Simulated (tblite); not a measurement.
**Run report: C$_{2}$H$_{8}$FNSi, molecular dynamics (part 1 of 3)**

The run: molecular dynamics of C$_{2}$H$_{8}$FNSi. Method and program: GFN2-xTB Langevin dynamics, gas phase (tblite 0.8.0).

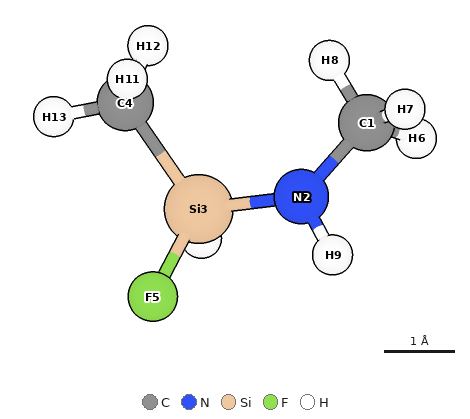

Figure 1. The starting structure (ball-and-stick view, seen at a tilt; atoms are numbered from 1 in the order of the input). Bond lengths as drawn: C–H 1.09 to 1.10 Å, C–N 1.44 Å, C–Si 1.89 Å, F–Si 1.62 Å, H–N 1.01 Å, H–Si 1.46 Å and N–Si 1.71 Å.

## Input
```
{"job": {"kind": "md", "xc": "GFN2-xTB", "basis": "xTB", "temperature": 300, "steps": 2000, "every": 50}, "charge": 0, "multiplicity": 1}
C     -1.762603     0.568170     0.137999
N     -0.848144    -0.046800    -0.794487
Si     0.591650    -0.870011    -0.367819
C      1.722601     0.288899     0.607855
F      1.240058    -1.200843    -1.810860
H     -2.523369    -0.131845     0.501066
H     -2.268388     1.412262    -0.335265
H     -1.201225     0.936091     0.993209
H     -1.317384    -0.351571    -1.635070
H      0.474486    -2.187959     0.256802
H      1.750190     1.280805     0.165431
H      1.398447     0.395006     1.638681
H      2.739292    -0.091717     0.624730
```

The first line tells a small driver script what to run in tblite; the rest is the geometry in Å.

Machine: 1 CPU thread, shared host.

Launch command:
```bash
OMP_NUM_THREADS=1 python <driver script> task.json out
```

## What the program printed
```
t/fs     T/K      E/eV
    0.0   250.0   -484.94776
   25.0   281.5   -484.68348
   50.0   202.5   -484.49846
   75.0   223.7   -484.35283
  100.0   196.8   -484.25415
  125.0   180.2   -484.36517
  150.0   228.1   -484.37776
  175.0   247.5   -484.37850
  200.0   231.9   -484.42746
  225.0   306.9   -484.40157
  250.0   374.0   -484.45251
  275.0   309.8   -484.30978
  300.0   517.0   -484.36707
  325.0   354.1   -484.28236
  350.0   467.8   -484.33177
  375.0   382.1   -484.29885
  400.0   362.2   -484.35619
  425.0   243.2   -484.31558
  450.0   348.2   -484.49709
  475.0   412.5   -484.55592
  500.0   340.5   -484.45661
  525.0   300.7   -484.52362
  550.0   454.7   -484.55434
  575.0   284.4   -484.18989
  600.0   352.3   -484.53634
  625.0   285.8   -484.39802
  650.0   351.4   -484.40460
  675.0   344.9   -484.49034
  700.0   378.7   -484.42137
  725.0   341.3   -484.46748
  750.0   345.4   -484.49652
  775.0   402.5   -484.45453
  800.0   314.7   -484.28363
  825.0   397.8   -484.53703
  850.0   310.7   -484.32996
  875.0   332.2   -484.35787
  900.0   517.2   -484.71846
  925.0   407.3   -484.47398
  950.0   174.4   -484.14428
  975.0   306.7   -484.36449
 1000.0   414.9   -484.27998
```

## Trajectory as extended XYZ (Å, eV, eV/Å), 41 frames, from step=0 to step=40
```
13
Properties=species:S:1:pos:R:3:forces:R:3 step=0 time_fs=0.0 energy=-484.94776 temperature=250.0
C    -1.7626    0.5682    0.1380    0.0009  -0.0025  -0.0030
N    -0.8481   -0.0468   -0.7945   -0.0028   0.0024  -0.0045
Si    0.5916   -0.8700   -0.3678    0.0054   0.0038  -0.0054
C     1.7226    0.2889    0.6079    0.0011  -0.0003  -0.0008
F     1.2401   -1.2008   -1.8109   -0.0024   0.0013   0.0034
H    -2.5234   -0.1318    0.5011    0.0023   0.0064   0.0030
H    -2.2684    1.4123   -0.3353   -0.0035  -0.0063   0.0020
H    -1.2012    0.9361    0.9932   -0.0031   0.0012   0.0021
H    -1.3174   -0.3516   -1.6351    0.0026   0.0000   0.0007
H     0.4745   -2.1880    0.2568   -0.0030  -0.0041   0.0011
H     1.7502    1.2808    0.1654   -0.0028   0.0043  -0.0039
H     1.3984    0.3950    1.6387    0.0021  -0.0020  -0.0024
H     2.7393   -0.0917    0.6247    0.0032  -0.0043   0.0076
13
Properties=species:S:1:pos:R:3:forces:R:3 step=1 time_fs=25.0 energy=-484.68348 temperature=281.5
C    -1.7409    0.4810    0.1452   -0.4501   0.1240  -0.6493
N    -0.8091    0.0126   -0.8392    1.2913  -0.3148   1.7169
Si    0.5862   -0.8539   -0.3547    0.0822   0.5392   0.0954
C     1.7304    0.3358    0.6041    0.2584  -1.4670  -0.3406
F     1.1796   -1.2403   -1.7976    0.2583  -0.1320  -0.1914
H    -2.3416   -0.3548    0.5477    0.0024   0.3889  -0.0031
H    -2.4116    1.2108   -0.3761    0.4792  -0.3208   0.9819
H    -1.1002    0.8863    0.9306   -0.7148   0.3367   0.0907
H    -1.1149   -0.0429   -1.7528   -0.8660  -0.2667  -1.8397
H     0.5102   -2.1095    0.3865   -0.1440  -0.0665  -0.1004
H     1.7627    1.3206    0.2447   -0.1455   1.2005  -0.6044
H     1.4837    0.3758    1.6412   -0.0997  -0.0610   0.6458
H     2.7399   -0.0616    0.5074    0.0483   0.0394   0.1982
13
Properties=species:S:1:pos:R:3:forces:R:3 step=2 time_fs=50.0 energy=-484.49846 temperature=202.5
C    -1.8065    0.4492    0.1402   -0.6994  -0.4362  -0.7267
N    -0.7760    0.1318   -0.8084   -0.0209  -2.2136  -1.9656
Si    0.6117   -0.8427   -0.3614   -0.4796   1.0131  -0.5362
C     1.7511    0.2934    0.6158    0.0990   0.8893   0.6058
F     1.1815   -1.2698   -1.8092    0.1508   0.0833  -0.0861
H    -2.4836   -0.4075    0.3682    0.2385   0.2775  -0.2159
H    -2.4235    1.2151   -0.4037    0.4634  -0.1259   1.4282
H    -1.2714    0.6334    1.0661   -0.5267   0.9741   0.0198
H    -1.2258   -0.2957   -1.6992    0.8991   1.0448   1.6294
H     0.4129   -2.1156    0.2393   -0.1409  -0.7595   0.4155
H     1.5660    1.3530    0.2859    0.3943  -0.9834   0.3508
H     1.5194    0.2557    1.7135    0.3130   0.0173  -1.0170
H     2.8213    0.0487    0.4829   -0.6905   0.2192   0.0979
13
Properties=species:S:1:pos:R:3:forces:R:3 step=3 time_fs=75.0 energy=-484.35283 temperature=223.7
C    -1.8524    0.4367    0.1863    0.2783  -1.7924  -0.2118
N    -0.7668    0.1166   -0.7051    1.2977  -0.9451   2.9016
Si    0.6172   -0.8533   -0.4260    0.1680  -0.1896   1.1208
C     1.7201    0.3138    0.6696   -0.8026  -0.9211   0.3219
F     1.2217   -1.2588   -1.8802   -0.1509   0.2675   0.3756
H    -2.6361   -0.3558    0.1680    0.1303   0.2900  -0.1599
H    -2.2792    1.3352   -0.2117   -0.2200   0.7046   0.8105
H    -1.4073    0.3389    1.1785   -0.4543   1.0164   0.0072
H    -0.9452    0.2496   -1.6130   -1.1645   0.6052  -3.9700
H     0.3522   -2.1900    0.2364    0.2083   0.6671  -0.4635
H     1.4635    1.3660    0.4416    0.7049  -0.6928   0.1915
H     1.4623    0.1064    1.7320    0.0080   0.3575  -0.6488
H     2.7653    0.0224    0.6072   -0.0033   0.6326  -0.2753
13
Properties=species:S:1:pos:R:3:forces:R:3 step=4 time_fs=100.0 energy=-484.25415 temperature=196.8
C    -1.7957    0.4257    0.2066    0.3307  -1.3596  -1.7873
N    -0.8001    0.0891   -0.7720    1.3020  -0.1413  -3.2457
Si    0.6007   -0.8779   -0.4059   -1.0790  -0.1992  -0.4924
C     1.6404    0.2640    0.6630    0.1537  -0.8312  -0.8305
F     1.2871   -1.1644   -1.8424   -0.0008   0.1482   0.0501
H    -2.6669   -0.1326   -0.0381   -1.2065  -0.6904   0.1585
H    -2.0431    1.4246    0.0829   -0.2856   2.0640   0.5392
H    -1.3907    0.0802    1.1107    0.1388   0.2140   1.3708
H    -0.9976    0.3354   -1.8485    0.2151  -0.7535   3.1317
H     0.3950   -2.2775    0.0742    0.0360   0.5587  -0.0794
H     1.4471    1.2549    0.3257    0.6353   0.7715  -0.4928
H     1.3089    0.2778    1.6476   -0.5556  -0.2656   1.8381
H     2.6661   -0.0684    0.6774    0.3159   0.4843  -0.1602
13
Properties=species:S:1:pos:R:3:forces:R:3 step=5 time_fs=125.0 energy=-484.36517 temperature=180.2
C    -1.7198    0.4294    0.2381    0.3131  -0.5288  -1.5401
N    -0.8467    0.0471   -0.8714    2.7684   0.2757   3.9020
Si    0.5291   -0.8657   -0.4352    1.0339   1.1781   0.1489
C     1.6634    0.2246    0.7053   -2.3749  -0.8860  -0.0143
F     1.3583   -1.1035   -1.8032   -0.1611  -0.0599   0.0127
H    -2.6606    0.0175   -0.0214   -1.3066  -0.2136   0.2776
H    -1.7540    1.4876    0.1918   -0.2117   1.0395   0.6705
H    -1.3743   -0.0032    1.1506    0.1608   0.2077   0.5608
H    -1.2820   -0.1394   -1.6709   -2.1503  -0.7208  -3.7344
H     0.3813   -2.1324    0.1865   -0.2158  -0.9327   0.1916
H     1.5993    1.2118    0.3251    0.6426   0.7899  -0.3346
H     1.2859    0.2834    1.7335    0.2342  -0.2387  -0.2565
H     2.5977   -0.2521    0.6786    1.2674   0.0895   0.1157
13
Properties=species:S:1:pos:R:3:forces:R:3 step=6 time_fs=150.0 energy=-484.37776 temperature=228.1
C    -1.7551    0.4665    0.2226   -0.2325   1.2505  -0.7097
N    -0.8864    0.0089   -0.8511   -0.0253  -1.5180  -1.6652
Si    0.5503   -0.8571   -0.4343   -0.8574  -0.7399  -1.0222
C     1.6146    0.1408    0.6903   -0.2596   2.0345   0.3570
F     1.4272   -1.0597   -1.7763   -0.0943   0.0902  -0.2042
H    -2.7888    0.1004   -0.0098    0.7841   0.5228   0.7693
H    -1.6790    1.6099    0.1048   -0.6993  -1.3219   0.6842
H    -1.3890    0.1809    1.2527   -0.5573   0.1652  -1.2964
H    -1.3706   -0.3299   -1.7731    0.8971   0.9678   2.3776
H     0.2599   -2.2587   -0.1172    0.1610   0.0220   0.2445
H     1.5940    1.2301    0.3678    0.1954  -1.1949   0.1922
H     1.2326    0.1779    1.7115    0.3784  -0.2812  -0.0559
H     2.6274   -0.2103    0.6316    0.3097   0.0028   0.3289
13
Properties=species:S:1:pos:R:3:forces:R:3 step=7 time_fs=175.0 energy=-484.37850 temperature=247.5
C    -1.8857    0.5187    0.1533    0.3466   0.2492  -1.3647
N    -0.9421   -0.0193   -0.8488    2.0820  -0.8901   2.6960
Si    0.5630   -0.8963   -0.4474   -0.6861   1.2603   0.8995
C     1.6760    0.1553    0.7615    1.5261   0.5717  -3.1379
F     1.4680   -1.0466   -1.7665   -0.2150  -0.0287  -0.3335
H    -2.8360   -0.0013   -0.0492    0.0997   0.3447   0.6293
H    -2.0393    1.6393    0.0401    0.2258  -1.1997   0.0240
H    -1.4604    0.3192    1.1330   -0.3720  -0.0446  -0.0746
H    -1.1485    0.1326   -1.7829   -0.6494   0.3274  -1.6383
H     0.5472   -2.2788    0.1309   -0.3068   0.5340  -0.4248
H     1.7528    1.2609    0.5137   -0.3025  -1.2892   0.1192
H     1.3290    0.0840    1.7294   -0.2090  -0.2808   1.9036
H     2.7471   -0.2303    0.6072   -1.5397   0.4459   0.7022
13
Properties=species:S:1:pos:R:3:forces:R:3 step=8 time_fs=200.0 energy=-484.42746 temperature=231.9
C    -1.9228    0.4871   -0.0197    0.8018  -0.9949   0.4412
N    -0.8602   -0.0752   -0.7852    0.4981   1.3762  -3.1952
Si    0.5695   -0.8639   -0.3982    0.4853  -0.9598   0.9598
C     1.7009    0.0813    0.7863    0.7853   0.4239  -0.4529
F     1.4219   -0.9809   -1.7609   -0.1805  -0.0898  -0.0939
H    -2.7938   -0.0694   -0.2811   -1.0124  -0.4685   0.3333
H    -2.1427    1.5072   -0.1766    0.1507   1.2755  -0.3260
H    -1.5797    0.3392    0.9960   -0.6508   0.0032   0.4402
H    -0.7575    0.2925   -1.7698   -0.6949  -0.3026   1.3109
H     0.0494   -2.1603    0.0554    0.4915  -0.0827  -0.0497
H     1.6825    1.1260    0.3832    0.1489  -0.6229   0.7200
H     1.2944    0.0577    1.8077    0.5595   0.1511  -0.4444
H     2.7834   -0.2491    0.7392   -1.3823   0.2914   0.3568
13
Properties=species:S:1:pos:R:3:forces:R:3 step=9 time_fs=225.0 energy=-484.40157 temperature=306.9
C    -2.0105    0.4383   -0.2097    2.4339  -0.4193   0.9181
N    -0.7656    0.0542   -0.9169    0.0096  -0.3900   2.0705
Si    0.5781   -0.8779   -0.2950    0.0962   1.3166  -1.6139
C     1.7239    0.0869    0.8895   -2.8854  -1.4252   1.3251
F     1.3714   -0.9760   -1.7481   -0.1769   0.0362   0.5339
H    -2.8615   -0.0991   -0.5325   -0.7395  -0.9255  -0.1223
H    -2.2162    1.4705   -0.3869    0.0128   0.8681   0.0074
H    -1.7561    0.2702    0.8721   -0.7620   0.2326  -0.9309
H    -0.8671    0.0023   -1.8912   -0.2500  -0.0325  -1.2814
H     0.6318   -2.2757    0.0265   -0.4164  -0.4863   0.2595
H     2.0821    0.9883    0.5121    0.1446   1.4503  -0.1020
H     1.2035    0.0915    1.9093    0.7761   0.7830  -1.3320
H     2.5162   -0.5656    1.0347    1.7569  -1.0080   0.2680
13
Properties=species:S:1:pos:R:3:forces:R:3 step=10 time_fs=250.0 energy=-484.45251 temperature=374.0
C    -1.9547    0.3780   -0.2780   -0.4394   1.3278  -0.7777
N    -0.7069    0.0990   -0.9213   -0.3580  -0.8135  -1.9897
Si    0.5811   -0.8067   -0.3159    0.2025  -1.2480   1.1246
C     1.7066    0.0393    0.9696   -0.4389  -0.9591  -0.5607
F     1.3253   -1.0495   -1.7236    0.3994  -0.1992   0.0134
H    -2.8662   -0.0641   -0.7144    0.5337  -0.3328  -0.0448
H    -2.0451    1.4616   -0.4811   -0.6039  -0.0564   0.8702
H    -1.9258    0.1174    0.7675    0.0898   0.2290   0.2153
H    -0.8053   -0.0535   -1.9596   -0.0439   0.4719   1.4103
H     0.1083   -2.0851    0.3026    0.3000   0.1902  -0.3802
H     2.2543    0.7402    0.3745    0.3893   0.7423   0.4398
H     1.1059    0.4304    1.7586   -0.3664   0.9767   0.1476
H     2.3747   -0.6091    1.5210    0.3357  -0.3288  -0.4682
13
Properties=species:S:1:pos:R:3:forces:R:3 step=11 time_fs=275.0 energy=-484.30978 temperature=309.8
C    -1.9148    0.3965   -0.2416   -0.8498   0.0698  -2.2210
N    -0.7366    0.0570   -1.0525   -0.2543  -0.3601   1.1122
Si    0.5770   -0.7795   -0.3295   -0.2316  -0.7769   0.8897
C     1.6465    0.1545    0.9794    1.4106  -2.6047  -0.1191
F     1.3550   -1.1991   -1.6601    0.6580   0.0242  -0.3935
H    -2.8502   -0.0471   -0.6770    0.6905  -0.1692  -0.0102
H    -2.0984    1.4531   -0.3944    0.0631   0.3771   0.8796
H    -1.8881    0.0283    0.7569    0.4329   0.2304   0.6103
H    -0.4715    0.7660   -1.7165   -0.3011   0.0520  -0.1127
H     0.1726   -2.1225    0.1910    0.0026   0.6254  -0.1540
H     2.3818    0.7511    0.4239    0.0624  -0.3231   0.6714
H     1.0692    0.7568    1.5833   -1.2802   1.5690   0.9195
H     2.1191   -0.5680    1.7974   -0.4030   1.2861  -2.0722
13
Properties=species:S:1:pos:R:3:forces:R:3 step=12 time_fs=300.0 energy=-484.36707 temperature=517.0
C    -1.9213    0.4625   -0.2395    0.4526  -0.9825  -1.8880
N    -0.7243    0.1043   -1.0936   -0.3739  -0.7918   2.2656
Si    0.5369   -0.7905   -0.3054    0.6068   1.7829  -1.6848
C     1.6316    0.2974    0.8186   -0.9085  -0.4271   1.0786
F     1.4404   -1.3831   -1.5333   -0.2190   0.1987   0.3732
H    -2.8022    0.1255   -0.8304    0.2407   0.2732   0.4077
H    -2.0089    1.5477   -0.1132    0.1890  -0.4275   0.4685
H    -1.8940   -0.1795    0.6750    0.1104   1.1134  -0.7017
H    -0.5269    0.5704   -1.9482   -0.4649   0.5231  -0.2709
H    -0.0535   -1.8834    0.3121   -0.5905  -1.3917   0.7805
H     2.3612    0.9236    0.2790   -0.2188  -0.6150   0.6106
H     0.9273    0.9736    1.3996    1.0318  -0.6632  -0.6016
H     2.0513   -0.4459    1.5678    0.1443   1.4075  -0.8377
```

The tblite run behind this (13 atoms in its input) needed 29 s on one thread (processor not recorded).
